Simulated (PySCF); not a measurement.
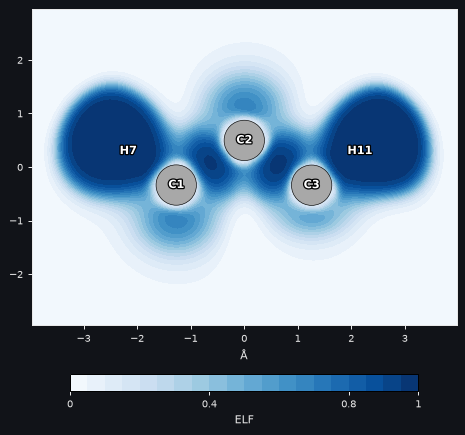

Figure 1: C3H7F (SMILES CCCF). Electron localisation function on the plane of atoms C1, C2 and C3. Grey discs cover the atomic cores.

Geometry: PBE0-D3(BJ)/def2-SVP.

These are results of PySCF, wB97X-D/pcSseg-1, SCF density, in a chloroform solvent model, non-relativistic, not measurements.

Input

```
{"job": {"xc": "wB97X-D", "basis": "pcSseg-1", "solvent": "chloroform", "kind": "nmr", "pop": true}, "charge": 0, "multiplicity": 1}
C      1.190938     0.490151    -0.049919
C      0.118002    -0.574130    -0.210812
C     -1.266195    -0.077272     0.133995
F     -1.308973     0.352271     1.440544
H      1.011209     1.344845    -0.722535
H      1.199778     0.873941     0.981063
H      2.191507     0.091504    -0.273894
H      0.093520    -0.951590    -1.247737
H      0.345915    -1.443191     0.429486
H     -1.552329     0.772112    -0.513478
H     -2.017947    -0.875967     0.007323
```

Command:

```sh
OMP_NUM_THREADS=1 python ens_run.py task.json out
```

### Describe what can be read from this map.

The plane passes through C and H nuclei. C–C (1.51 Å): the ELF peaks at about 0.95 between the atoms, as expected for a shared electron pair. C–H (1.10 Å): the ELF climbs to about 1 towards the hydrogen, as it does in any bond to H (a covalent bond by its length).

The wB97X-D/pcSseg-1 NMR shielding run behind this (11 atoms in its input) took 11 s on one thread of Arm Neoverse V1, with a peak memory of 0.52 GiB. The host was shared, so the time is rough.
